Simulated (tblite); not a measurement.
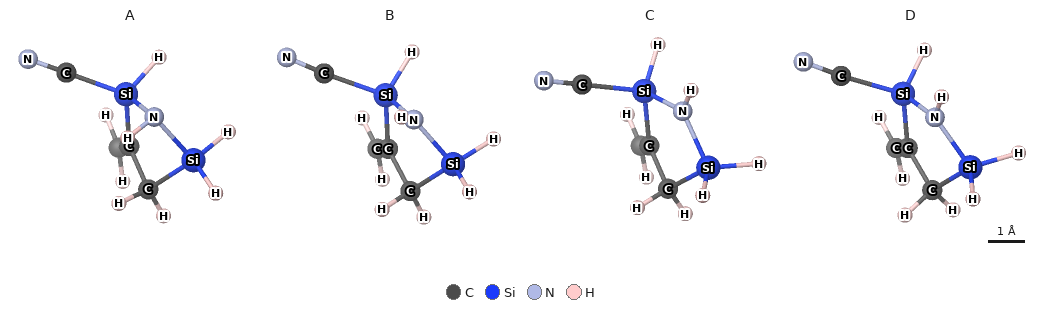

4 geometries from one relaxation of C4H8N2Si2, in shuffled order. A ball-and-stick model, seen from a free direction.

Theory: GFN2-xTB geometry optimisation, gas phase in tblite 0.8.0. 

### Order the frames from highest to lowest energy.

A, B, D, C. They are steps 0, 19, 39, 126, at +22.3 kcal/mol, +6.19 kcal/mol, +1.03 kcal/mol relative to the last. The energy falls by 22.3 kcal/mol in 126 geometry steps. An H atom moves most after the best rigid fit: 1.80 Å. Largest moves by element: H 1.80 Å, N 0.82 Å, C 0.46 Å, Si 0.31 Å. Some distances before and after: C–Si 1.786 → 1.875 Å, N–Si 1.809 → 1.730 Å, H–N 1.052 → 1.005 Å, C–Si 1.843 → 1.884 Å. Among the angles between lasting bonds that change: Si–N–Si 98.1° → 118.1°, Si–N–H 104.4° → 120.9°, Si–N–H 104.9° → 121.0°. Groups turn about C–Si by about 35°, C–Si by about 20°.

Cost: the GFN2-xTB geometry optimisation behind this (16 atoms in its input) took 1.1 s on one thread of Arm Neoverse V1, with a peak memory of 0.18 GiB. The host was shared, so the time is rough.
